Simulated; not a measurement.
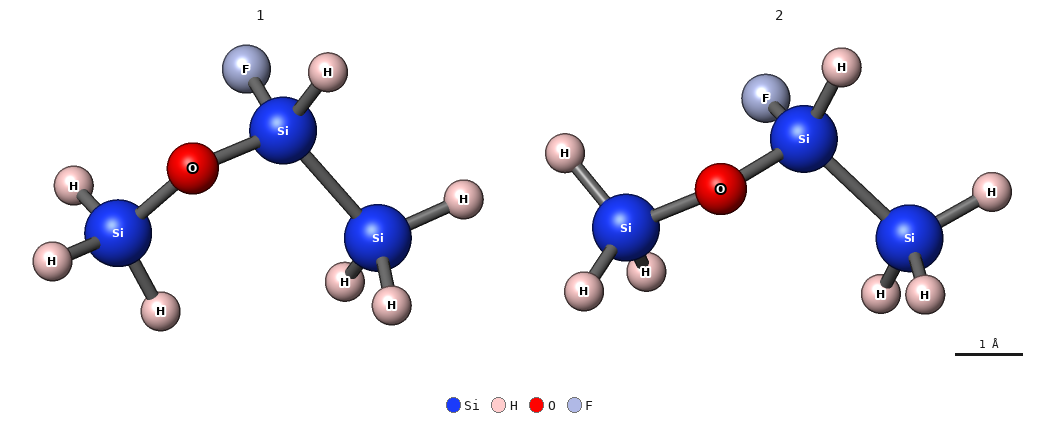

Two geometries of Si₃H₇OF, drawn at one scale. One is the start of a relaxation, the other its converged end. A ball-and-stick model, seen face on.

Theory: RKS PBE0/STO-3G. (no spin polarisation; force threshold 0.02 eV/Å; at most 40 steps)

### Which one is relaxed?

Structure 1 is the relaxed one. The run prepares the start of a later molecular dynamics calculation, from a guessed geometry. The energy falls by 20.6 kJ/mol in 26 accepted moves (28 points after the start). The largest force component goes from 1.8 to 0.014 eV/Å. The line search rejected the trial steps at points 10, 11 of the run, counted from 0. The forces were under the threshold at step 12 (counted from 0), but the run went on from there. The largest moves after the best rigid fit, 1.04 Å, are those of H atoms. By element the largest moves are H 1.04 Å, F 0.50 Å, O 0.37 Å, Si 0.24 Å. Among the contacts that change: F–Si 1.589 → 1.647 Å, Si–Si 2.220 → 2.272 Å, O–Si 1.680 → 1.697 Å, H–Si 1.460 → 1.444 Å. Bond angles that change, for instance: Si–O–Si 125.0° → 118.1°, Si–Si–O 109.5° → 115.3°, H–Si–O 109.5° → 104.1°. Among other motions, groups turn about O–Si by about 35°. Cost: 2 min on 1 thread of Intel(R) Xeon(R) Platinum 8375C CPU @ 2.90GHz (Ice Lake), with other jobs on the host, peak memory 0.14 GiB.

Limits of the set-up: STO-3G is a minimal basis, so the numbers are rough.
